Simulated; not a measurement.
**Ligand exchange: Zr(CH3)4 + C4H8O → Zr(CH3)3(OH) + C5H10**

Species: Zr(CH3)4, singlet; C4H8O (3-buten-1-ol) `C=CCCO`, singlet; Zr(CH3)3(OH), singlet; C5H10 (1-pentene) `C=CCCC`, singlet. The partners trade CH3 for OH: Zr–CH3 and C–OH bonds give way to Zr–OH and C–CH3.

Shapes, held fixed at every level: PBE0-D4/def2-TZVP. Flexible molecules stand in one conformer, not always the lowest. Programs: an electronic-structure code. Electronic energies: no zero-point or thermal term.

```csv
level,kind,ΔE (kJ/mol),less CCSD(T)/def2-TZVPP
HF/def2-TZVPP,Hartree–Fock,-239.7,-8.7
PBE-D4/def2-TZVPP,GGA,-218.8,+12.2
wB97M-V/def2-TZVPP,range-separated hybrid,-230.3,+0.7
wB97X-V/def2-TZVPP,range-separated hybrid,-231.9,-0.9
MP2/def2-TZVPP,perturbation theory,-239.5,-8.5
CCSD/def2-TZVPP,coupled cluster or CI,-232.0,-1.0
CCSD(T)/def2-TZVPP,coupled cluster or CI,-231.0,0.0
```

The highest level, CCSD(T)/def2-TZVPP, gives ΔE = -231.0 kJ/mol; the levels span -239.7 to -218.8. The column of differences is taken from that level and isn't an error. No measured value is set beside it here. For atoms past krypton def2 sets carry core potentials with scalar relativity. Outer-core shells of Zr are correlated in most correlated rows, in sets that cover them unevenly.

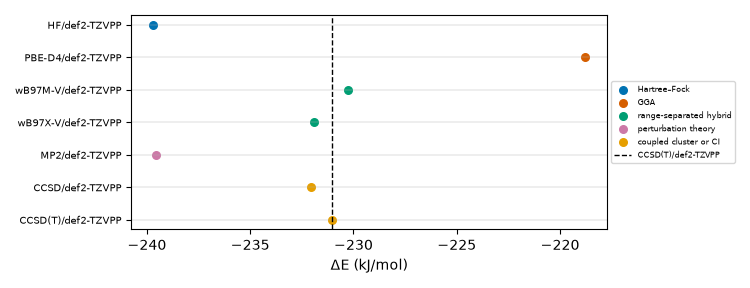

The values of the table, level by level.

Cost: 16 timed runs behind this (inputs of 13 to 17 atoms) took 2.4 s to 14 min of wall time each (median 8.8 s), on 2 to 4 threads of AMD EPYC 7R13 or Arm Neoverse V1, plus one NVIDIA H100 GPU for 8 of the runs. The hosts and some GPUs were shared, so the times are rough. The program was a development build.
